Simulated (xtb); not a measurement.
# CH4GeO: geometry relaxation (part 1 of 3)

- system: CH4GeO, SMILES C[O][GeH]
- method: GFN1-xTB (xtb 6.7.1)

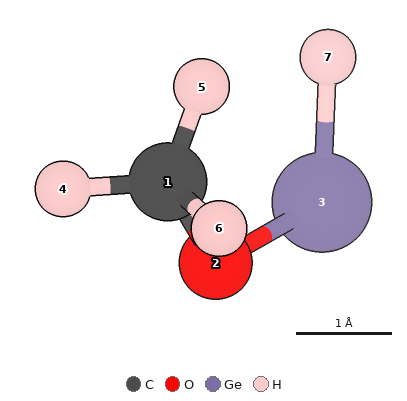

Fig. 1: The structure as given in the input (ball-and-stick view, seen at a tilt; atoms are numbered from 1 in the order of the input). Sticks mark near contacts.

## The input (mol.coord)
```
$coord
     -0.767644546345      1.349680192730     -0.302885303255  c
     -1.272636058629     -1.474836753964     -0.732438948644  o
      0.959867487742     -3.942705689158      0.136551609765  ge
     -1.089464905369      2.383417074684     -2.091378799385  h
      1.102749680025      1.579395300440      0.438321974607  h
     -2.295034583836      1.972155978182      1.337907198974  h
      3.217561083355     -2.141040801940      1.081868206348  h
$end
```

Hardware: 1 thread of Intel Xeon @ 2.70GHz, 189 GiB of memory available, shared host.

Command:
```bash
xtb mol.coord --opt extreme --gfn 1 --chrg 0 | tee run.log
```

## What the program printed
```
* xtb version 6.7.1
   ID    Z sym.   atoms
    1    6 c      1
    2    8 o      2
    3   32 ge     3
    4    1 h      4-7

           -------------------------------------------------
          |                Calculation Setup                |
           -------------------------------------------------

          program call               : xtb mol.coord --opt extreme --gfn 1 --chrg 0
          coordinate file            : mol.coord
          omp threads                :                     1

           -------------------------------------------------
          |                 G F N 1 - x T B                 |
           -------------------------------------------------

      * Hamiltonian:
        H0-scaling (s, p, d)           1.850000    2.250000    2.000000
        zeta-weighting                 0.000000
      * Dispersion:
        s8                             2.400000
        a1                             0.630000
        a2                             5.000000
        s9                             0.000000
      * Repulsion:
        kExp                           1.500000
        rExp                           1.000000
      * Coulomb:
        alpha                          2.000000
        third order                    atomic
        anisotropic                    false
      * Halogen bond correction:
        rad-scale                      1.300000
        damping                        0.440000

          ...................................................
          :                      SETUP                      :
          :.................................................:
          :  # basis functions                  26          :
          :  # atomic orbitals                  25          :
          :  # shells                           15          :
          :  # electrons                        18          :
          :  # halogen bonds                     0          :
          :  max. iterations                   250          :
          :  Hamiltonian                  GFN1-xTB          :
          :  restarted?                      false          :
          :  GBSA solvation                  false          :
          :  PC potential                    false          :
          :  electronic temp.          300.0000000     K    :
          :  accuracy                    1.0000000          :
          :  -> integral cutoff          0.2500000E+02      :
          :  -> integral neglect         0.1000000E-07      :
          :  -> SCF convergence          0.1000000E-05 Eh   :
          :  -> wf. convergence          0.2000000E-04 e    :
          :  Broyden damping             0.4000000          :
          :  net charge                          0          :
          :  unpaired electrons                  0          :
          ...................................................

 iter      E             dE          RMSdq      gap      omega  full diag
   1    -10.5957730 -0.105958E+02  0.597E+00    3.12       0.0  T
   2    -10.6343493 -0.385762E-01  0.331E+00    2.95       1.0  T
   3    -10.6340614  0.287871E-03  0.146E+00    2.84       1.0  T
   4    -10.6351230 -0.106156E-02  0.397E-01    2.83       1.0  T
   5    -10.6366745 -0.155153E-02  0.303E-02    2.85       1.2  T
   6    -10.6366819 -0.740423E-05  0.118E-02    2.86       3.2  T
   7    -10.6366827 -0.856475E-06  0.229E-03    2.86      16.5  T
   8    -10.6366828 -0.241545E-07  0.899E-04    2.86      42.0  T
   9    -10.6366828 -0.335347E-08  0.368E-04    2.86     102.8  T
  10    -10.6366828 -0.604517E-09  0.188E-05    2.86    2015.5  T
  11    -10.6366828 -0.279421E-11  0.531E-06    2.86    7121.3  T

   *** convergence criteria satisfied after 11 iterations ***

         #    Occupation            Energy/Eh            Energy/eV
      -------------------------------------------------------------
         1        2.0000           -0.7236802             -19.6923
       ...           ...                  ...                  ...
         3        2.0000           -0.5815331             -15.8243
         4        2.0000           -0.5425277             -14.7629
         5        2.0000           -0.5353305             -14.5671
         6        2.0000           -0.5109116             -13.9026
         7        2.0000           -0.4557306             -12.4011
         8        2.0000           -0.4517481             -12.2927
         9        2.0000           -0.3927819             -10.6881 (HOMO)
        10                         -0.2877220              -7.8293 (LUMO)
        11                         -0.1925429              -5.2394
        12                         -0.1529732              -4.1626
        13                         -0.1483406              -4.0366
        14                         -0.1430225              -3.8918
       ...                                ...                  ...
        25                          0.4197434              11.4218
      -------------------------------------------------------------
                  HL-Gap            0.1050598 Eh            2.8588 eV
             Fermi-level           -0.3402520 Eh           -9.2587 eV

 SCC (total)                   0 d,  0 h,  0 min,  0.008 sec
 SCC setup                      ...        0 min,  0.000 sec (  1.467%)
 Dispersion                     ...        0 min,  0.000 sec (  0.603%)
 classical contributions        ...        0 min,  0.000 sec (  0.254%)
 integral evaluation            ...        0 min,  0.002 sec ( 23.426%)
 iterations                     ...        0 min,  0.003 sec ( 32.096%)
 molecular gradient             ...        0 min,  0.003 sec ( 39.329%)
 printout                       ...        0 min,  0.000 sec (  2.634%)

         :::::::::::::::::::::::::::::::::::::::::::::::::::::
         ::                     SUMMARY                     ::
         :::::::::::::::::::::::::::::::::::::::::::::::::::::
         :: total energy             -10.589676765847 Eh    ::
         :: gradient norm              0.115774115481 Eh/a0 ::
         :: HOMO-LUMO gap              2.858823809601 eV    ::
         ::.................................................::
         :: SCC energy               -10.636682771268 Eh    ::
         :: -> electrostatic           0.053231225707 Eh    ::
         :: repulsion energy           0.048634142906 Eh    ::
         :: dispersion energy         -0.001628137485 Eh    ::
         :: halogen bond corr.         0.000000000000 Eh    ::
         :: add. restraining           0.000000000000 Eh    ::
         :: total charge              -0.000000000000 e     ::
         :::::::::::::::::::::::::::::::::::::::::::::::::::::

      -----------------------------------------------------------
     |                   =====================                   |
     |                        A N C O P T                        |
     |                   =====================                   |
     |               Approximate Normal Coordinate               |
     |                Rational Function Optimizer                |
      -----------------------------------------------------------
      -----------------------------------------------------------
     |                   =====================                   |
     |                        A N C O P T                        |
     |                   =====================                   |
     |               Approximate Normal Coordinate               |
     |                Rational Function Optimizer                |
      -----------------------------------------------------------

          ...................................................
          :                      SETUP                      :
          :.................................................:
          :   optimization level           extreme          :
          :   max. optcycles                   200          :
          :   ANC micro-cycles                  20          :
          :   degrees of freedom                15          :
          :.................................................:
          :   RF solver                   davidson          :
          :   write xtbopt.log                true          :
          :   linear?                        false          :
          :   energy convergence         0.5000000E-07 Eh   :
          :   grad. convergence          0.5000000E-04 Eh/α :
          :   maxmium RF displ.          1.0000000          :
          :   Hlow (freq-cutoff)         0.1000000E-01      :
          :   Hmax (freq-cutoff)         5.0000000          :
          :   S6 in model hess.         20.0000000          :
          ...................................................

generating ANC from exact Hessian ...
Using Lindh-Hessian (1995)
 Shifting diagonal of input Hessian by    9.4158980740665921E-003
 Lowest  eigenvalues of input Hessian
    0.000000    0.000000    0.000000    0.000000    0.000000    0.000000
    0.010000    0.015199    0.017267    0.030656    0.051128    0.066936
    0.085313    0.104637    0.132029    0.273579    0.347200    0.650291
 Highest eigenvalues
    0.273579    0.347200    0.650291    0.855156    1.083639    1.129590

........................................................................
.............................. CYCLE    1 ..............................
........................................................................

 iter      E             dE          RMSdq      gap      omega  full diag
   1    -10.6366828 -0.106367E+02  0.698E-07    2.86       0.0  T
   2    -10.6366828  0.195399E-13  0.841E-08    2.86  100000.0  T
   3    -10.6366828 -0.284217E-13  0.388E-08    2.86  100000.0  T
     SCC iter.                  ...        0 min,  0.001 sec
     gradient                   ...        0 min,  0.003 sec
 * total energy  :   -10.5896768 Eh     change       -0.1207923E-12 Eh
   gradient norm :     0.1157740 Eh/α   predicted     0.0000000E+00 (-100.00%)
   displ. norm   :     0.2710970 α      lambda       -0.2450572E-01
   maximum displ.:     0.1793190 α      in ANC's #11, #4, #10, ...

........................................................................
.............................. CYCLE    2 ..............................
........................................................................

 iter      E             dE          RMSdq      gap      omega  full diag
   1    -10.6654325 -0.106654E+02  0.263E-01    2.87       0.0  T
   2    -10.6655174 -0.849093E-04  0.135E-01    2.90       1.0  T
   3    -10.6655208 -0.342448E-05  0.486E-02    2.91       1.0  T
   4    -10.6655246 -0.382375E-05  0.188E-02    2.91       2.0  T
   5    -10.6655260 -0.132296E-05  0.222E-03    2.91      17.0  T
   6    -10.6655260 -0.110391E-07  0.547E-04    2.91      69.1  T
   7    -10.6655260 -0.736643E-09  0.644E-05    2.91     587.0  T
   8    -10.6655260 -0.180975E-10  0.326E-06    2.91   11595.1  T
     SCC iter.                  ...        0 min,  0.002 sec
     gradient                   ...        0 min,  0.003 sec
 * total energy  :   -10.6064792 Eh     change       -0.1680244E-01 Eh
   gradient norm :     0.0453427 Eh/α   predicted    -0.1315337E-01 ( -21.72%)
   displ. norm   :     0.2294410 α      lambda       -0.5920810E-02
   maximum displ.:     0.1227120 α      in ANC's #5, #11, #4, ...

........................................................................
.............................. CYCLE    3 ..............................
........................................................................

 iter      E             dE          RMSdq      gap      omega  full diag
   1    -10.6761098 -0.106761E+02  0.181E-01    2.91       0.0  T
   2    -10.6761731 -0.632411E-04  0.830E-02    2.93       1.0  T
   3    -10.6761769 -0.380578E-05  0.338E-02    2.93       1.1  T
   4    -10.6761778 -0.956834E-06  0.178E-02    2.93       2.1  T
   5    -10.6761791 -0.127798E-05  0.246E-03    2.93      15.4  T
   6    -10.6761791 -0.694827E-08  0.524E-04    2.93      72.1  T
   7    -10.6761791 -0.985919E-09  0.611E-05    2.93     618.3  T
   8    -10.6761791 -0.182965E-10  0.233E-06    2.93   16202.1  T
     SCC iter.                  ...        0 min,  0.002 sec
     gradient                   ...        0 min,  0.003 sec
 * total energy  :   -10.6081707 Eh     change       -0.1691491E-02 Eh
   gradient norm :     0.0262361 Eh/α   predicted    -0.3116247E-02 (  84.23%)
   displ. norm   :     0.1451522 α      lambda       -0.2097296E-02
   maximum displ.:     0.1004417 α      in ANC's #5, #3, #2, ...

........................................................................
.............................. CYCLE    4 ..............................
........................................................................

 iter      E             dE          RMSdq      gap      omega  full diag
   1    -10.6723992 -0.106724E+02  0.520E-02    2.96       0.0  T
   2    -10.6724020 -0.283640E-05  0.209E-02    2.95       1.8  T
   3    -10.6724024 -0.384652E-06  0.363E-03    2.95      10.4  T
   4    -10.6724024 -0.346815E-08  0.132E-03    2.95      28.5  T
   5    -10.6724024 -0.479821E-09  0.210E-04    2.95     180.3  T
   6    -10.6724024 -0.946496E-10  0.763E-05    2.95     495.2  T
   7    -10.6724024 -0.566374E-10  0.197E-05    2.95    1919.2  T
     SCC iter.                  ...        0 min,  0.001 sec
     gradient                   ...        0 min,  0.003 sec
 * total energy  :   -10.6090609 Eh     change       -0.8902171E-03 Eh
   gradient norm :     0.0080948 Eh/α   predicted    -0.1070741E-02 (  20.28%)
   displ. norm   :     0.0801784 α      lambda       -0.3182314E-03
   maximum displ.:     0.0669450 α      in ANC's #2, #5, #1, ...

........................................................................
.............................. CYCLE    5 ..............................
........................................................................

 iter      E             dE          RMSdq      gap      omega  full diag
   1    -10.6715560 -0.106716E+02  0.225E-02    2.95       0.0  T
   2    -10.6715570 -0.101577E-05  0.999E-03    2.94       3.8  T
   3    -10.6715571 -0.958172E-07  0.597E-03    2.94       6.3  T
   4    -10.6715573 -0.113908E-06  0.106E-03    2.94      35.8  T
   5    -10.6715573 -0.178174E-08  0.359E-04    2.94     105.2  T
   6    -10.6715573 -0.109299E-09  0.814E-05    2.94     464.6  T
   7    -10.6715573 -0.287752E-10  0.112E-05    2.94    3374.1  T
     SCC iter.                  ...        0 min,  0.001 sec
     gradient                   ...        0 min,  0.003 sec
 * total energy  :   -10.6092025 Eh     change       -0.1416257E-03 Eh
   gradient norm :     0.0050143 Eh/α   predicted    -0.1601388E-03 (  13.07%)
   displ. norm   :     0.0421358 α      lambda       -0.8423974E-04
   maximum displ.:     0.0303532 α      in ANC's #4, #2, #11, ...
```

Time and hardware: the xtb run behind this (7 atoms in its input) needed 0.22 s of wall time on one thread of Intel Xeon at 2.7 GHz. The machine was shared, so the time is rough.
